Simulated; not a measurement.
A series of calculations on GaN₂H₆OCl

## 1. Relaxation

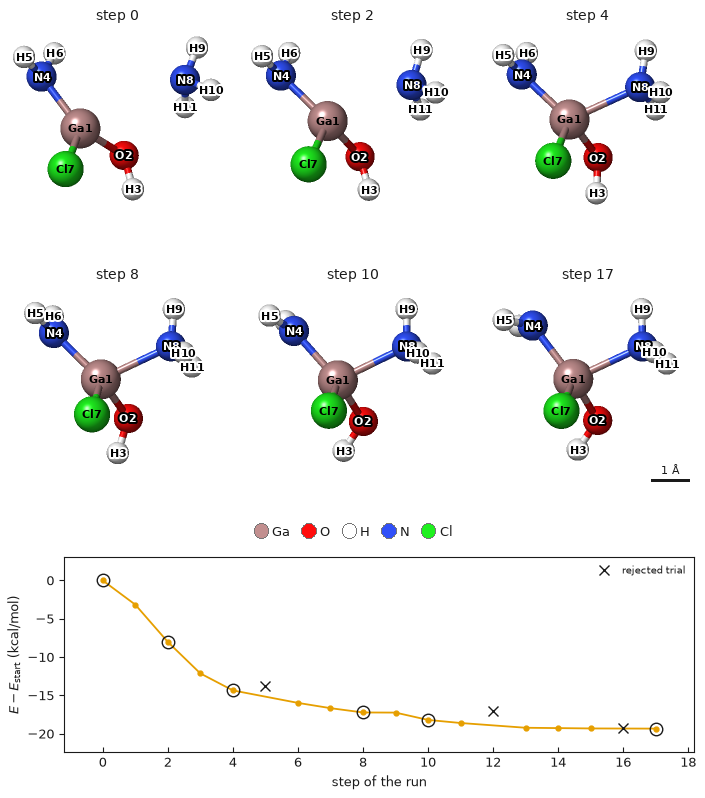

Frames of a relaxation of GaN$_{2}$H$_{6}$OCl, marked on the history of the run. Style: ball-and-stick. Shown face on.

The run was meant to prepare an end point of a later path (reaction) calculation, from a guessed geometry; whether the relaxed structure still is that end point isn't judged here.

Method: RKS PBE0/def2-SVP. Set-up: no spin polarisation; force threshold 0.03 eV/Å; at most 50 steps.

> What happens along the run?

The energy falls by 19.3 kcal/mol in 14 accepted moves (17 points after the start). The largest force component goes from 0.69 to 0.02 eV/Å. The line search rejected the trial steps at points 5, 12, 16 of the run, counted from 0. Cl7 moves most after the best rigid fit: 0.86 Å. By element the largest moves are Cl 0.86 Å, H 0.84 Å, Ga 0.66 Å, N 0.63 Å, O 0.22 Å. Among the contacts that change: Ga1–N8 3.115 → 2.076 Å, Ga1–Cl7 2.155 → 2.199 Å, Ga1–N4 1.806 → 1.849 Å, Ga1–O2 1.791 → 1.810 Å. New bonds form, among them: Ga1–N8 (3.12 → 2.08 Å). Bond angles that change, for instance: N4–Ga1–Cl7 120.9° → 115.5°, Ga1–N4–H5 118.2° → 115.0°, H5–N4–H6 110.4° → 107.8°. Among other motions, groups turn about Ga1–O2 by about 55°. Cost: 18 s on 4 threads of AMD EPYC 9B45 (Zen 5), on a shared host, peak memory 0.34 GiB. From step 0 to 2: Ga1 moves most (0.39 Å), energy −8.02 kcal/mol. From step 2 to 4: H9 moves most (0.29 Å), energy −6.33 kcal/mol. From step 4 to 8: H3 moves most (0.32 Å), energy −2.88 kcal/mol. From step 8 to 10: H3 moves most (0.31 Å), energy −0.97 kcal/mol. From step 10 to 17: N4 moves most (0.18 Å), energy −1.13 kcal/mol.

```
step  E − E(0), kcal/mol  largest force component, eV/Å      note
   0                0.00                         0.6855          
   1               -3.16                         0.5322          
   2               -8.02                         0.7714          
   3              -12.13                         0.6763          
   4              -14.35                         1.1446          
   5              -13.73                         1.0745  rejected
   6              -15.97                         0.4450          
   7              -16.66                         0.2378          
   8              -17.22                         0.4003          
   9              -17.24                         1.1501          
  10              -18.20                         0.3627          
  11              -18.60                         0.3946          
  12              -17.04                         1.1744  rejected
  13              -19.22                         0.1505          
  14              -19.26                         0.1373          
  15              -19.31                         0.1994          
  16              -19.21                         0.5175  rejected
  17              -19.33                         0.0197
```

Limits of the set-up: the start holds two separate molecules, 2.2 Å apart at their closest, whose relative position is a soft coordinate and is computed without a dispersion correction.

## 2. Relaxation

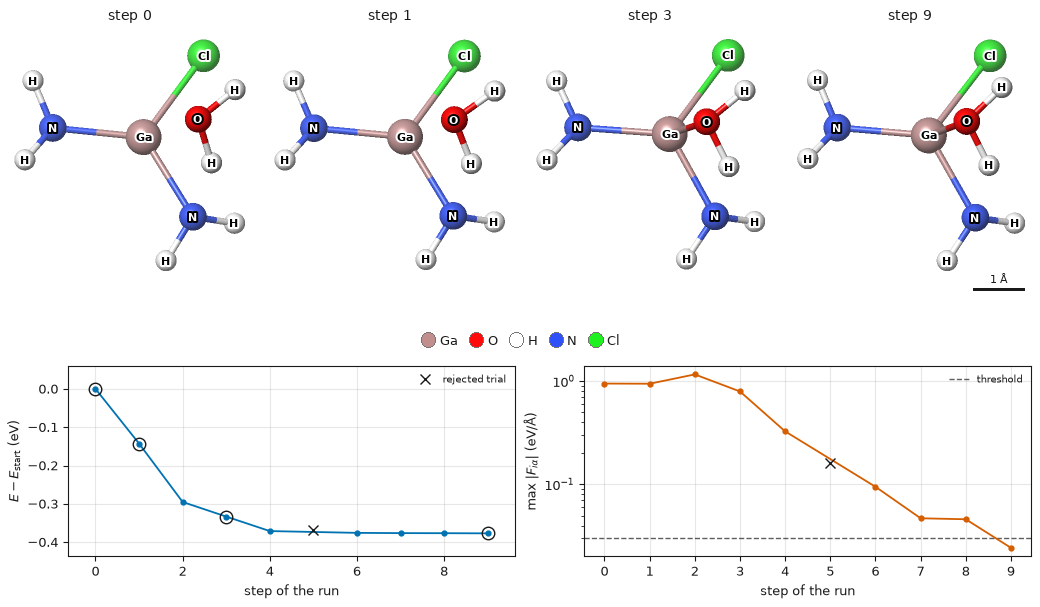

Frames of a relaxation of GaN2H6OCl, marked on the history of the run. The picture is a ball-and-stick view, seen at a tilt.

The run was meant to prepare an end point of a later path (reaction) calculation, from a guessed geometry; whether the relaxed structure still is that end point isn't judged here.

Computed with RKS PBE0/def2-SVP. Settings: no spin polarisation; force threshold 0.03 eV/Å; at most 50 steps.

> Describe the path.

The energy falls by 0.377 eV in 8 accepted moves (9 points after the start). Largest force component: 0.95 eV/Å at the start, 0.024 eV/Å at the end. The line search rejected the trial step at point 5 of the run, counted from 0. The O atom moves most after the best rigid fit: 0.51 Å. Largest moves by element: O 0.51 Å, H 0.36 Å, Ga 0.32 Å, Cl 0.24 Å, N 0.14 Å. Among the contacts that change: Ga–O 2.977 → 2.154 Å, Ga–H 2.752 → 2.247 Å, Cl–Ga 2.155 → 2.182 Å, Ga–N 1.896 → 1.878 Å. New bonds form, among them: Ga–O (2.98 → 2.15 Å). Bond angles that change, for instance: H–O–H 102.9° → 106.5°. Cost: 10 s on 4 threads of AMD EPYC 9B45 (Zen 5), with other jobs on the host, peak memory 0.34 GiB. From step 0 to 1: the O atom moves most (0.20 Å), energy −0.143 eV. From step 1 to 3: the O atom moves most (0.35 Å), energy −0.191 eV. From step 3 to 9: an H atom moves most (0.09 Å), energy −0.044 eV.

| step | E − E(0), eV | largest force component, eV/Å | note |
| --- | --- | --- | --- |
| 0 | 0.0000 | 0.9487 |  |
| 1 | -0.1427 | 0.9449 |  |
| 2 | -0.2952 | 1.1629 |  |
| 3 | -0.3333 | 0.7956 |  |
| 4 | -0.3711 | 0.3268 |  |
| 5 | -0.3678 | 0.1621 | rejected |
| 6 | -0.3758 | 0.0950 |  |
| 7 | -0.3765 | 0.0470 |  |
| 8 | -0.3767 | 0.0460 |  |
| 9 | -0.3771 | 0.0243 |  |

Limits of the set-up: the start holds two separate molecules, 2.3 Å apart at their closest, whose relative position is a soft coordinate and is computed without a dispersion correction.

## 3. Path

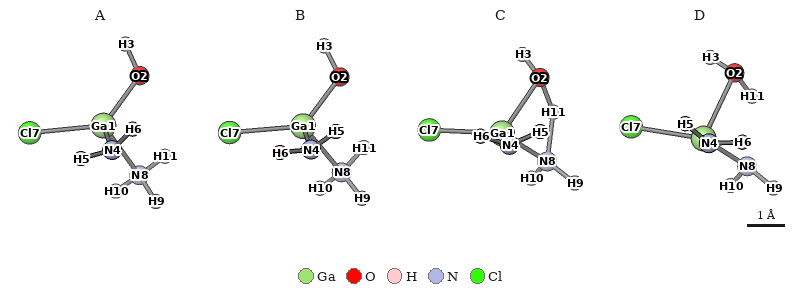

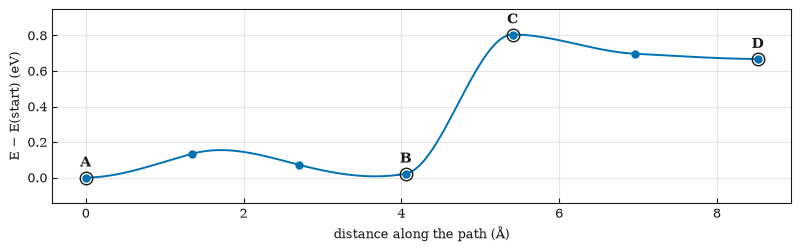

NEB run on GaN$_{2}$H$_{6}$OCl. Images are numbered from 0 (start) to 6 (end). Frames A to D are images 0, 3, 4, 6. The picture is a ball-and-stick view, seen from a free direction.

Theory: RKS PBE0/def2-SVP. Run with 5 movable images; climbing image; force threshold 0.05 eV/Å; iteration limit 60; starting path through a guess of the saddle point.

Q: Read off the barrier and say what moves.

A: The energy climbs by 0.81 eV to image 4 and then falls by 0.14 eV, so the end point sits at +0.67 eV. The profile has 2 maxima (images 1, 4) with a dip at image 3 (+0.02 eV), so the process runs in steps. The path has more than one stage, and so few images may leave a stage unresolved. Breaking: N8–H11 (1.02 → 1.37 at the top → 1.94 Å). Forming: O2–H11 (2.58 → 1.17 at the top → 0.99 Å). The band converged in 30 iterations. The largest component of the band force went from 58 to 0.029 eV/Å. The climbing image converged on the top of the path. Its vibrational analysis gives one imaginary mode (924i cm⁻¹), as a transition state must have.

Cost: 2.1 min on 4 threads of AMD EPYC 9B45 (Zen 5), on a shared host, peak memory 0.36 GiB.
